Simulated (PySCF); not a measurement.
NMR shielding calculation, with input and output: C2H7BrOSi2

The run: NMR shielding calculation of C2H7BrOSi2. Method and program: GIAO PBE0/pcSseg-1 NMR shielding, non-relativistic, gas phase (PySCF 2.14.0).

Some settings of this run were made unusual or wrong on purpose. The geometry comes from this level: GFN2-xTB, altered. Figures and captions count atoms from 1; the log counts them from 0 in places.

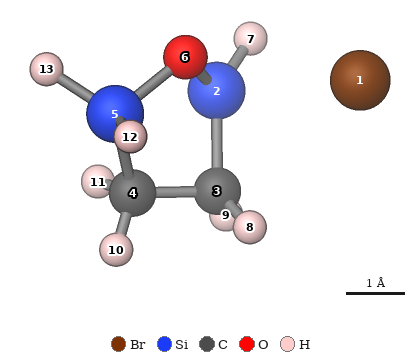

Fig. 1: The input geometry (ball-and-stick view, seen at a tilt; atoms are numbered from 1 in the order of the input). Sticks are drawn by distance; a stretched bond gets none, so the picture shows separate pieces. Bond lengths as drawn: C–C 1.54 Å, C–H 1.09 Å, C–Si 1.77 to 1.91 Å, H–Si 1.38 to 1.46 Å and O–Si 1.56 to 1.65 Å.

The input:
```
{"job": {"kind": "nmr", "xc": "PBE0", "basis": "pcSseg-1", "pop": false, "scf": {"conv": 0.001, "max_cycle": 85}}, "charge": 0, "multiplicity": 1}
Br    -0.556891     3.157801     0.942129
Si     0.238836     0.424701     1.209666
C     -1.181145    -0.121188     0.313904
C     -0.347651    -1.137426    -0.483930
Si     1.273869    -0.279617    -1.018533
O      1.344554     0.841214     0.184957
H      0.464285     0.812456     2.516414
H     -1.816001     0.445443    -0.373103
H     -1.852820    -0.623583     1.010483
H     -0.927760    -1.547424    -1.310505
H     -0.100015    -1.981987     0.164379
H      1.166316     0.460485    -2.268855
H      2.473665    -1.081103    -0.842994
```

The first line tells a small driver script what to run in PySCF; the rest is the geometry in Å.

Machine: 1 CPU thread, shared host.

Launch command:
```bash
OMP_NUM_THREADS=1 python <driver script> task.json out
```

Output:
```
final grid: 108160 points
cycle   1  E = -3307.6009045072  dE = -2.892e-01  |g| = 1.048e+00  |ddm| = 3.384e+00
cycle   2  E = -3307.1752922778  dE =  4.256e-01  |g| = 1.548e+00  |ddm| = 3.214e+00
cycle   3  E = -3307.7415918182  dE = -5.663e-01  |g| = 3.640e-01  |ddm| = 2.780e+00
cycle   4  E = -3307.7688865420  dE = -2.729e-02  |g| = 1.042e-01  |ddm| = 5.044e-01
cycle   5  E = -3307.7708508424  dE = -1.964e-03  |g| = 2.886e-02  |ddm| = 1.406e-01
cycle   6  E = -3307.7710938361  dE = -2.430e-04  |g| = 7.961e-03  |ddm| = 5.120e-02
converged SCF energy = -3307.7710938361

GIAO shielding tensors (ppm)
atom      isotropic    diamagn.    paramagn.     s11        s22        s33       span
  0 Br    1373.798    3124.957   -1751.159   -192.834   1329.898   2984.329   3177.163
  1 Si     322.595     880.554    -557.959    256.057    267.097    444.633    188.576
  2 C      178.883     253.070     -74.187    166.491    171.521    198.636     32.145
  3 C      175.671     259.147     -83.476    163.925    173.355    189.732     25.807
  4 Si     357.331     880.275    -522.944    329.430    343.457    399.106     69.676
  5 O      243.320     395.322    -152.002     97.398    300.414    332.150    234.752
  6 H       24.146      27.798      -3.651     18.936     24.495     29.008     10.071
  7 H       28.392      30.555      -2.163     22.963     26.621     35.591     12.628
  8 H       30.178      30.464      -0.286     25.372     27.973     37.189     11.817
  9 H       29.428      30.992      -1.564     24.378     26.689     37.216     12.838
 10 H       30.954      32.158      -1.204     25.569     28.413     38.878     13.309
 11 H       26.475      29.020      -2.544     22.906     24.255     32.265      9.359
 12 H       26.745      28.640      -1.895     22.892     24.553     32.790      9.897
```

What the run reported:

- outcome: converged
- total energy: −3307.771094 hartree
- HOMO: −6.01 eV
- LUMO: −2.92 eV
- dipole moment: 8.77 D
- isotropic shielding, Br: 1373.8 ppm
- isotropic shielding, Si: 322.6 to 357.3 ppm
- isotropic shielding, C: 175.7 to 178.9 ppm
- isotropic shielding, O: 243.3 ppm
- isotropic shielding, H: 24.1 to 31.0 ppm
- wall time: 26 s
- peak memory: 0.8 GiB

Diagnosis:

Some settings of this run were drawn to be unusual or wrong. It converged; results that depend on the unusual settings are not reference values. Spin–orbit coupling is left out, which matters for the heavy atoms.

Hardware: one thread of Arm Neoverse V1. The machine was shared with other jobs.
